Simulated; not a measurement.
# C2H6ClGeN: molecular dynamics

The plan is to follow the molecule's vibrations and see whether its bonds hold. The start is relaxed first. Runs: 40 steps of 3 fs at constant energy, with velocities drawn for 500 K; 40 steps of 3 fs at constant energy, with velocities drawn for 300 K. SMILES of the start: N=[CH][GeH2][CH2]Cl.

Method: RKS PBE/def2-SVP.

1 further run of the same task is left out (it didn't finish).

### Step 1. The system as given

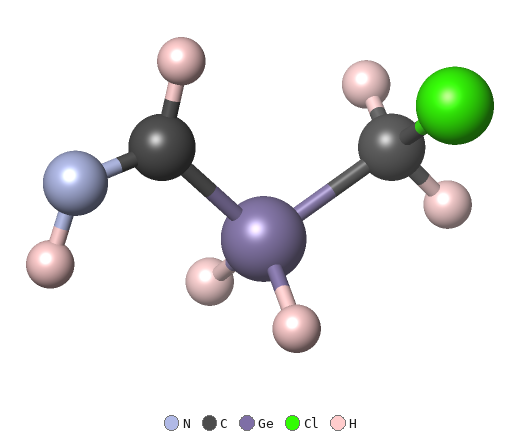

Start, viewed from a chosen angle; nitrogen light blue, carbon dark grey, germanium purple, chlorine green, hydrogen pink.

Coordinates:

```xyz
11

N    -0.0800    1.9443    1.7029
C     0.3988    1.1856    0.8408
Ge   -0.6835   -0.1684   -0.0385
C     0.5470   -1.1813   -1.2426
Cl    1.7530   -2.0220   -0.3341
H    -1.1288    1.9419    1.9291
H     1.4844    1.2776    0.6111
H    -1.2140   -1.1006    1.0372
H    -1.7913    0.5184   -0.7830
H    -0.1436   -1.9454   -1.7429
H     0.9233   -0.5070   -1.9594
```

### Step 2. Preparing the start

Contents of input.yaml:

```yaml
crystal:
  periodic: [false, false, false]
  atoms:
    - { symbol: "N", position_ang: [-0.08, 1.9443, 1.7029] }
    - { symbol: C, position_ang: [0.3988, 1.1856, 0.8408] }
    - { symbol: Ge, position_ang: [-0.6835, -0.1684, -0.0385] }
    - { symbol: C, position_ang: [0.547, -1.1813, -1.2426] }
    - { symbol: Cl, position_ang: [1.753, -2.022, -0.3341] }
    - { symbol: H, position_ang: [-1.1288, 1.9419, 1.9291] }
    - { symbol: H, position_ang: [1.4844, 1.2776, 0.6111] }
    - { symbol: H, position_ang: [-1.214, -1.1006, 1.0372] }
    - { symbol: H, position_ang: [-1.7913, 0.5184, -0.783] }
    - { symbol: H, position_ang: [-0.1436, -1.9454, -1.7429] }
    - { symbol: H, position_ang: [0.9233, -0.507, -1.9594] }
basis:
  gaussian: { orbitals: def2-SVP }
hamiltonian:
  xc: pbe
relax:
  f_tol: 0.02
  max_steps: 40
scf:
  lower_state_search: "off"
output:
  orbitals: {}
```

Launch:

```console
dft run input.yaml --threads 2 --pin off --max-ram 3072MiB --backend cpu --events-out ev --progress --plain --runs-dir out
```

The log of the run, shortened:

```text
Warning: RAYON_NUM_THREADS=2 ignored (pool sized by the plan → 2); use --threads N
[...]
Functional definition: PBE
[...]
1382 factors; their error is unknown
[...]
mean field -72668.98180782 eV, -2670.5358246323 hartree, gradient 6.0e-6 eV, S^2 0.000000; 0 other end points of the search recorded, 0 dependent functions left out
[...]
reference -72668.98184418 eV, -2670.5358259687 hartree; 37, 37 occupied and 85, 85 virtual orbitals, 1382 factors
relax step   1: F+E_penalty+E_count = -72668.98180782 eV  Δ(F+E_penalty+E_count) = +0.000e0 eV  max|allowed force component| = 3.296e0 eV/Å  Δτ_max = 0.0000 Å  (18 SCF iters, accepted)
[...]
relax step   4: F+E_penalty+E_count = -72669.36066097 eV  Δ(F+E_penalty+E_count) = -1.104e-1 eV  max|allowed force component| = 6.867e-1 eV/Å  Δτ_max = 0.0988 Å  (20 SCF iters, accepted)
[...]
relax step   7: F+E_penalty+E_count = -72669.40448043 eV  Δ(F+E_penalty+E_count) = -8.121e-3 eV  max|allowed force component| = 8.313e-2 eV/Å  Δτ_max = 0.0580 Å  (22 SCF iters, accepted)
[...]
relax step  10: F+E_penalty+E_count = -72669.41084615 eV  Δ(F+E_penalty+E_count) = -1.852e-3 eV  max|allowed force component| = 1.173e-1 eV/Å  Δτ_max = 0.0917 Å  (20 SCF iters, accepted)
[...]
relax step  13: F+E_penalty+E_count = -72669.41919663 eV  Δ(F+E_penalty+E_count) = -3.465e-3 eV  max|allowed force component| = 9.124e-2 eV/Å  Δτ_max = 0.0975 Å  (19 SCF iters, accepted)
[...]
relax step  14: F+E_penalty+E_count = -72669.41668074 eV  Δ(F+E_penalty+E_count) = +2.516e-3 eV  max|allowed force component| = 5.614e-1 eV/Å  Δτ_max = 0.1464 Å  (19 SCF iters, rejected (line search))
[...]
1382 factors; their error is unknown
mean field -72669.42256560 eV, -2670.5520221820 hartree, gradient 1.0e-6 eV, S^2 0.000000; 0 other end points of the search recorded, 0 dependent functions left out
[...]
```

### Step 3. More of the same log: start relaxed

Output, continued:

```text
reference -72669.42260256 eV, -2670.5520235402 hartree; 37, 37 occupied and 85, 85 virtual orbitals, 1382 factors
relax step  15: F+E_penalty+E_count = -72669.42256560 eV  Δ(F+E_penalty+E_count) = -3.369e-3 eV  max|allowed force component| = 6.674e-2 eV/Å  Δτ_max = 0.0730 Å  (20 SCF iters, accepted)
these checks for a lower state are left out or cut short: stability, starts, cluster_reference, orbital_swaps, neighbouring_geometries, increment
1382 factors; their error is unknown
mean field evaluation 128: about -72669.4241 eV, gradient 1.2e-6 eV
mean field -72669.42406089 eV, -2670.5520771331 hartree, gradient 1.2e-6 eV, S^2 0.000000; 0 other end points of the search recorded, 0 dependent functions left out
the calculation of the forces begins
reference -72669.42409784 eV, -2670.5520784906 hartree; 37, 37 occupied and 85, 85 virtual orbitals, 1382 factors
relax step  16: F+E_penalty+E_count = -72669.42406089 eV  Δ(F+E_penalty+E_count) = -1.495e-3 eV  max|allowed force component| = 1.267e-1 eV/Å  Δτ_max = 0.0715 Å  (20 SCF iters, accepted)
these checks for a lower state are left out or cut short: stability, starts, cluster_reference, orbital_swaps, neighbouring_geometries, increment
1382 factors; their error is unknown
mean field -72669.42749551 eV, -2670.5522033528 hartree, gradient 1.8e-6 eV, S^2 0.000000; 0 other end points of the search recorded, 0 dependent functions left out
the calculation of the forces begins
reference -72669.42753241 eV, -2670.5522047091 hartree; 37, 37 occupied and 85, 85 virtual orbitals, 1382 factors
relax step  17: F+E_penalty+E_count = -72669.42749551 eV  Δ(F+E_penalty+E_count) = -3.435e-3 eV  max|allowed force component| = 2.492e-1 eV/Å  Δτ_max = 0.1075 Å  (19 SCF iters, accepted)
these checks for a lower state are left out or cut short: stability, starts, cluster_reference, orbital_swaps, neighbouring_geometries, increment
1382 factors; their error is unknown
mean field -72669.42932607 eV, -2670.5522706247 hartree, gradient 1.1e-6 eV, S^2 0.000000; 0 other end points of the search recorded, 0 dependent functions left out
the calculation of the forces begins
reference -72669.42936299 eV, -2670.5522719813 hartree; 37, 37 occupied and 85, 85 virtual orbitals, 1382 factors
relax step  18: F+E_penalty+E_count = -72669.42932607 eV  Δ(F+E_penalty+E_count) = -1.831e-3 eV  max|allowed force component| = 2.703e-1 eV/Å  Δτ_max = 0.0490 Å  (20 SCF iters, accepted)
these checks for a lower state are left out or cut short: stability, starts, cluster_reference, orbital_swaps, neighbouring_geometries, increment
1382 factors; their error is unknown
mean field -72669.43267738 eV, -2670.5523937830 hartree, gradient 1.0e-6 eV, S^2 0.000000; 0 other end points of the search recorded, 0 dependent functions left out
the calculation of the forces begins
reference -72669.43271431 eV, -2670.5523951401 hartree; 37, 37 occupied and 85, 85 virtual orbitals, 1382 factors
relax step  19: F+E_penalty+E_count = -72669.43267738 eV  Δ(F+E_penalty+E_count) = -3.351e-3 eV  max|allowed force component| = 6.230e-2 eV/Å  Δτ_max = 0.1033 Å  (20 SCF iters, accepted)
these checks for a lower state are left out or cut short: stability, starts, cluster_reference, orbital_swaps, neighbouring_geometries, increment
1382 factors; their error is unknown
mean field -72669.43396792 eV, -2670.5524412096 hartree, gradient 1.3e-6 eV, S^2 0.000000; 0 other end points of the search recorded, 0 dependent functions left out
the calculation of the forces begins
reference -72669.43400503 eV, -2670.5524425732 hartree; 37, 37 occupied and 85, 85 virtual orbitals, 1382 factors
relax step  20: F+E_penalty+E_count = -72669.43396792 eV  Δ(F+E_penalty+E_count) = -1.291e-3 eV  max|allowed force component| = 1.903e-1 eV/Å  Δτ_max = 0.0961 Å  (20 SCF iters, accepted)
these checks for a lower state are left out or cut short: stability, starts, cluster_reference, orbital_swaps, neighbouring_geometries, increment
1382 factors; their error is unknown
mean field evaluation 160: about -72669.4350 eV, gradient 7.0e-5 eV
mean field -72669.43501109 eV, -2670.5524795455 hartree, gradient 1.7e-6 eV, S^2 0.000000; 0 other end points of the search recorded, 0 dependent functions left out
the calculation of the forces begins
reference -72669.43504826 eV, -2670.5524809114 hartree; 37, 37 occupied and 85, 85 virtual orbitals, 1382 factors
relax step  21: F+E_penalty+E_count = -72669.43501109 eV  Δ(F+E_penalty+E_count) = -1.043e-3 eV  max|allowed force component| = 1.603e-1 eV/Å  Δτ_max = 0.0301 Å  (21 SCF iters, accepted)
these checks for a lower state are left out or cut short: stability, starts, cluster_reference, orbital_swaps, neighbouring_geometries, increment
1382 factors; their error is unknown
mean field -72669.43511950 eV, -2670.5524835292 hartree, gradient 1.5e-6 eV, S^2 0.000000; 0 other end points of the search recorded, 0 dependent functions left out
the calculation of the forces begins
reference -72669.43515677 eV, -2670.5524848989 hartree; 37, 37 occupied and 85, 85 virtual orbitals, 1382 factors
relax step  22: F+E_penalty+E_count = -72669.43511950 eV  Δ(F+E_penalty+E_count) = -1.084e-4 eV  max|allowed force component| = 1.052e-1 eV/Å  Δτ_max = 0.0405 Å  (20 SCF iters, accepted)
these checks for a lower state are left out or cut short: stability, starts, cluster_reference, orbital_swaps, neighbouring_geometries, increment
1382 factors; their error is unknown
mean field -72669.43483687 eV, -2670.5524731427 hartree, gradient 1.6e-6 eV, S^2 0.000000; 0 other end points of the search recorded, 0 dependent functions left out
the calculation of the forces begins
reference -72669.43487414 eV, -2670.5524745126 hartree; 37, 37 occupied and 85, 85 virtual orbitals, 1382 factors
relax step  23: F+E_penalty+E_count = -72669.43483687 eV  Δ(F+E_penalty+E_count) = +2.826e-4 eV  max|allowed force component| = 8.737e-2 eV/Å  Δτ_max = 0.0289 Å  (21 SCF iters, rejected (line search))
these checks for a lower state are left out or cut short: stability, starts, cluster_reference, orbital_swaps, neighbouring_geometries, increment
1382 factors; their error is unknown
mean field -72669.43601990 eV, -2670.5525166184 hartree, gradient 1.7e-6 eV, S^2 0.000000; 0 other end points of the search recorded, 0 dependent functions left out
the calculation of the forces begins
reference -72669.43605712 eV, -2670.5525179863 hartree; 37, 37 occupied and 85, 85 virtual orbitals, 1382 factors
relax step  24: F+E_penalty+E_count = -72669.43601990 eV  Δ(F+E_penalty+E_count) = -9.004e-4 eV  max|allowed force component| = 2.848e-2 eV/Å  Δτ_max = 0.0140 Å  (22 SCF iters, accepted)
these checks for a lower state are left out or cut short: stability, starts, cluster_reference, orbital_swaps, neighbouring_geometries, increment
1382 factors; their error is unknown
mean field -72669.43611704 eV, -2670.5525201884 hartree, gradient 1.7e-6 eV, S^2 0.000000; 0 other end points of the search recorded, 0 dependent functions left out
the calculation of the forces begins
reference -72669.43615427 eV, -2670.5525215565 hartree; 37, 37 occupied and 85, 85 virtual orbitals, 1382 factors
relax step  25: F+E_penalty+E_count = -72669.43611704 eV  Δ(F+E_penalty+E_count) = -9.714e-5 eV  max|allowed force component| = 1.922e-2 eV/Å  Δτ_max = 0.0130 Å  (21 SCF iters, accepted)
these checks for a lower state are left out or cut short: stability, starts, cluster_reference, orbital_swaps, neighbouring_geometries, increment
1382 factors; their error is unknown
mean field evaluation 192: about -72669.5104 eV, gradient 1.2e0 eV
mean field -72669.43627165 eV, -2670.5525258702 hartree, gradient 1.7e-6 eV, S^2 0.000000; 0 other end points of the search recorded, 0 dependent functions left out
the calculation of the forces begins
reference -72669.43630891 eV, -2670.5525272394 hartree; 37, 37 occupied and 85, 85 virtual orbitals, 1382 factors
relax step  26: F+E_penalty+E_count = -72669.43627165 eV  Δ(F+E_penalty+E_count) = -1.546e-4 eV  max|allowed force component| = 1.543e-2 eV/Å  Δτ_max = 0.0280 Å  (20 SCF iters, accepted)
Total energy: -72669.43630891 eV, -2670.5525272394 hartree
Atom 0 at    -0.001235     2.246159     1.406436 Å, force    -0.001123    -0.015433    -0.002534 eV/Å
Atom 1 at     0.370205     1.052556     1.126589 Å, force    -0.000505     0.007975     0.014240 eV/Å
Atom 2 at    -0.677158    -0.326346     0.150068 Å, force    -0.004375     0.005562    -0.007510 eV/Å
Atom 3 at     0.431529    -1.082621    -1.314266 Å, force    -0.003531    -0.001804    -0.005151 eV/Å
Atom 4 at     1.905585    -1.847813    -0.605980 Å, force     0.006946    -0.002286     0.000450 eV/Å
Atom 5 at    -0.963586     2.425248     1.056977 Å, force     0.002899     0.003745    -0.004149 eV/Å
Atom 6 at     1.392022     0.750465     1.454588 Å, force    -0.000370     0.002139    -0.004841 eV/Å
Atom 7 at    -1.092533    -1.496628     1.080319 Å, force     0.000657    -0.002605     0.003995 eV/Å
Atom 8 at    -1.942525     0.372831    -0.433256 Å, force    -0.001163     0.001301     0.001457 eV/Å
Atom 9 at    -0.117429    -1.857495    -1.883507 Å, force     0.000066     0.000454     0.002164 eV/Å
Atom 10 at     0.760425    -0.293256    -2.017369 Å, force     0.000499     0.000951     0.001879 eV/Å
Dipole moment:    -0.343851    -0.135311    -0.328891 e Å
Checks for a lower state left out: stability, starts, cluster_reference, orbital_swaps, neighbouring_geometries, increment
```

It took 91 s on 2 threads of Arm Neoverse N1, shared host; peak memory 0.16 GiB.

The steps of the relaxation:

| step | energy from step 1 (eV) | largest force component (eV/Å) |
| --- | --- | --- |
| 1 | 0.0000 | 3.2957 |
| 2 | -0.2685 | 1.2208 |
| 3x | -0.1968 | 2.4772 |
| 4 | -0.3789 | 0.6867 |
| 5 | -0.4050 | 0.8196 |
| 6 | -0.4146 | 0.4183 |
| 7 | -0.4227 | 0.0831 |
| 8 | -0.4257 | 0.1167 |
| 9 | -0.4272 | 0.0393 |
| 10 | -0.4290 | 0.1173 |
| 11x | -0.4241 | 0.6172 |
| 12 | -0.4339 | 0.0381 |
| 13 | -0.4374 | 0.0912 |
| 14x | -0.4349 | 0.5614 |
| 15 | -0.4408 | 0.0667 |
| 16 | -0.4423 | 0.1267 |
| 17 | -0.4457 | 0.2492 |
| 18 | -0.4475 | 0.2703 |
| 19 | -0.4509 | 0.0623 |
| 20 | -0.4522 | 0.1903 |
| 21 | -0.4532 | 0.1603 |
| 22 | -0.4533 | 0.1052 |
| 23x | -0.4530 | 0.0874 |
| 24 | -0.4542 | 0.0285 |
| 25 | -0.4543 | 0.0192 |
| 26 | -0.4545 | 0.0154 |

Step 1 is the start. 4 steps were tried and not accepted (marked x).

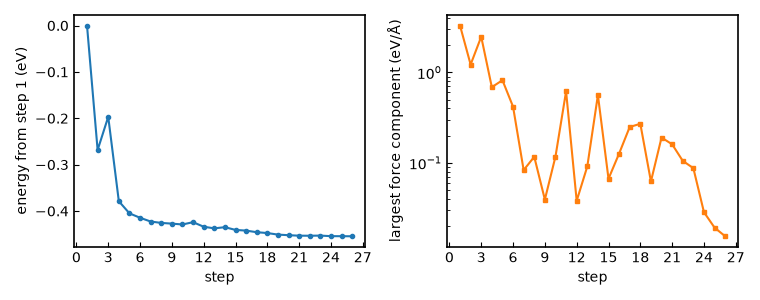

How energy and force went from step to step.

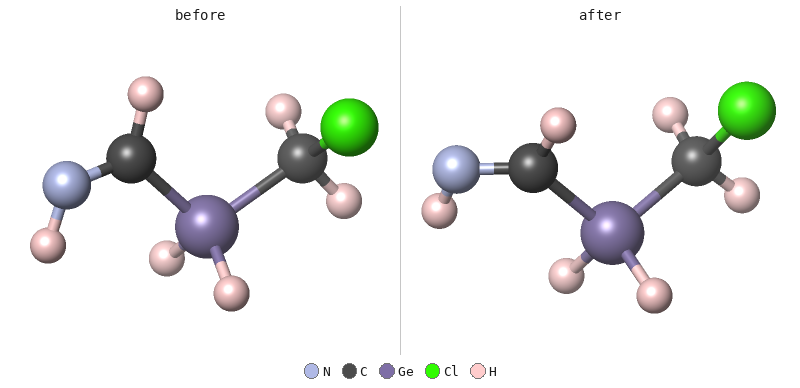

The structure before (left) and after (right), drawn at the same scale.

After: Bond lengths: N1–C2 1.281 Å, C2–Ge3 1.988 Å, Ge3–C4 1.986 Å, C4–Cl5 1.806 Å, N1–H6 1.039 Å, C2–H7 1.115 Å, Ge3–H8 1.552 Å, Ge3–H9 1.559 Å, C4–H10 1.107 Å, C4–H11 1.107 Å. Angles (14 of 16 angles, heavy atoms first): N1–C2–Ge3 126.9°, C2–Ge3–C4 109.4°, Ge3–C4–Cl5 109.1°, N1–C2–H7 117.0°, Ge3–C2–H7 116.1°, C2–N1–H6 110.8°, C2–Ge3–H8 111.7°, C2–Ge3–H9 107.5°, C4–Ge3–H8 107.7°, C4–Ge3–H9 110.4°, Ge3–C4–H10 111.6°, Ge3–C4–H11 111.3°, Cl5–C4–H10 108.1°, Cl5–C4–H11 108.0°.

[end of part 1 of 2]
